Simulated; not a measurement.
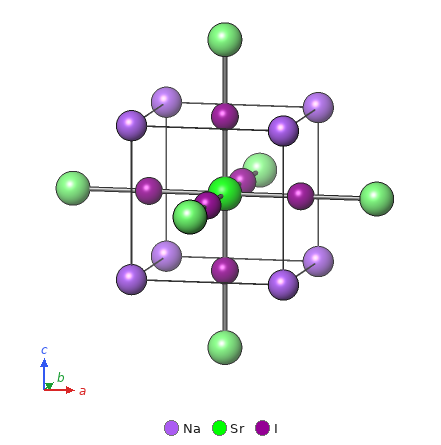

View slightly off an axis, drawn as a ball-and-stick model. The frame is the conventional unit cell; atoms at its boundary are shown with their periodic copies. The first bonded neighbours in the surrounding cells are also shown, in fainter colours.

NaSrI3, cubic perovskite, space group Pm-3m (No. 221), a = 6.494 Å, b = 6.494 Å, c = 6.494 Å, α = 90.00°, β = 90.00°, γ = 90.00°. The cell started as a structure type filled with these elements by a generator (whether the compound takes this form wasn't checked). The cell was then strained or its atoms displaced on purpose. It was the input of a calculation with the program.

This one geometry was computed with an electronic-structure code (DFT, plane waves, PAW) at three levels of theory: PBE, HSE06 and r2SCAN. It was relaxed with r2SCAN and then strained.

How does the band gap change with the level of theory?

PBE: a gap of 2.39 eV, indirect; r2SCAN: a gap of 3.10 eV, indirect; HSE06: a gap of 3.33 eV, indirect.

Collect the results in a table.

| level | cutoff (eV) | k-mesh of the run's cell | gap (eV) | pressure (GPa) |
| --- | --- | --- | --- | --- |
| PBE | 420 | 4×4×4 | 2.39 | -0.4 |
| HSE06 | 420 | 2×2×2 | 3.33 | -0.4 |
| r2SCAN | 500 | 4×4×4 | 3.10 | -0.6 |

Gaps are taken on the k-mesh, the band path or extra points of each run.

Wall-clock times with 5 atoms in the input: PBE single point, 10 s; r2SCAN single point, 21 s; HSE06 single point, 2.5 min. They ran on 2 threads (processor not recorded). Launch command: `dft run input.yaml --threads 2 --pin off --max-ram 2211MiB --backend cpu --events-out ev --progress --plain --runs-dir out`. The times give a sense of scale, and aren't a controlled comparison. The program was a development build.
